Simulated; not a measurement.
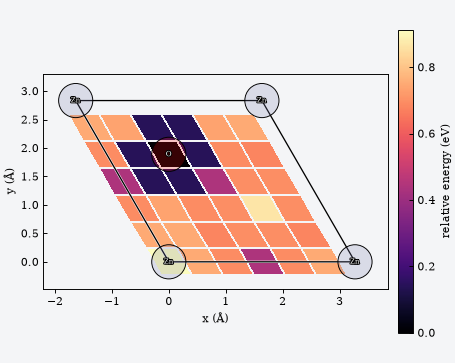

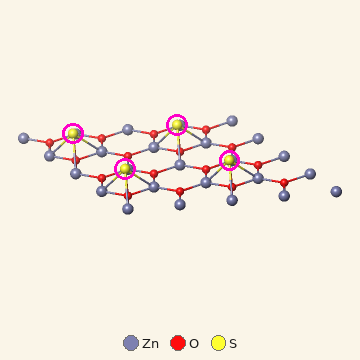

Energy landscape of S on a two-dimensional sheet of ZnO of the honeycomb type (8 atoms of substrate and one adsorbate in a 2 × 2 cell). S is moved over the surface cell; relaxed at each place: the height of the adsorbate's atoms; substrate rigid; the origin of the map has the adsorbate above Zn1. Places are given modulo a cell vector. The map is drawn in real space over the plane of the surface. The scan uses a 6 × 6 grid; 10 points were computed and 26 follow by symmetry. Places are given in fractions of the 1 × 1 surface cell. Energies are in eV, from the lowest grid point. Energies and slopes of some neighbouring points disagree (a jump in structure or state, or too coarse a mesh). The magnetic moment jumps between some neighbouring points. Level of theory: DFT PBE+D3(BJ), scalar-relativistic, plane waves, PAW. Settings: cutoff 420 eV, k-mesh 6×6×1, gaussian smearing 0.05 eV, spin-polarised.

In the figure: one coloured cell a grid point, labelled circles for the atoms of the top layer, the outline of one cell of the plane. The second picture is the structure at the lowest point; rings mark the moved atoms.

> What does the map say about the system?

The lowest grid point is at the top site over a surface O atom, (2/6, 4/6) of the cell vectors. The highest grid point, the top site over a surface Zn atom, (0/6, 0/6) of the cell vectors, lies 0.91 eV above the lowest. At the lowest point the adsorbate has 1 O at 1.87 Å as nearest neighbours, at the highest 1 Zn at 2.54 Å. Its relaxed height above the top atom is 1.87 Å at the lowest and 2.54 Å at the highest point.

Time for the 10 points that were run: 35 min on 4 threads of Intel(R) Xeon(R) Processor @ 2.50GHz (Skylake/Cascade Lake), on a shared host.

PAW datasets: the set soft_1.
